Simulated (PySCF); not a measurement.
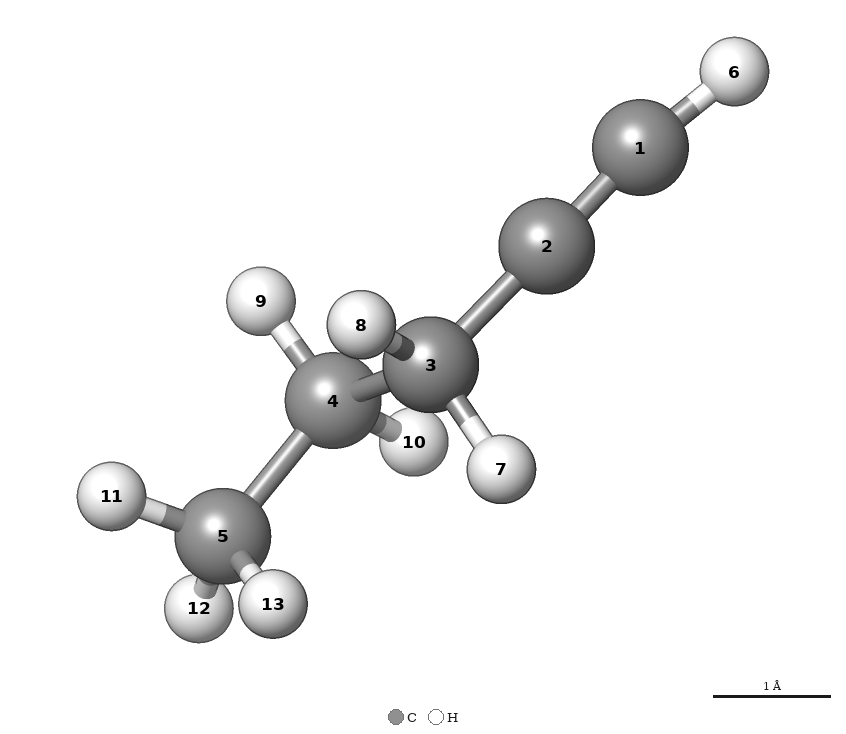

The view is orthographic, and the bar gives the scale. Geometry: a frame of a GFN2-xTB molecular-dynamics simulation, not a minimum.

Write Cartesian coordinates in Å in the frame of the picture: x to the right, y up, z towards the viewer, origin at the mean of the atomic positions.

```xyz
13
C5H8
C    2.19   2.05   0.11
C    1.38   1.20   0.38
C    0.38   0.18   0.62
C   -0.46  -0.13  -0.58
C   -1.41  -1.30  -0.28
H    3.00   2.71  -0.06
H    0.99  -0.72   0.98
H   -0.22   0.52   1.47
H   -1.08   0.73  -0.79
H    0.23  -0.48  -1.36
H   -2.37  -0.95   0.07
H   -1.62  -1.92  -1.15
H   -0.98  -1.88   0.60
```

Run time: the PBE0/pcSseg-1 NMR shielding run behind this (13 atoms in its input) took 22 s of wall time on one thread (processor not recorded).
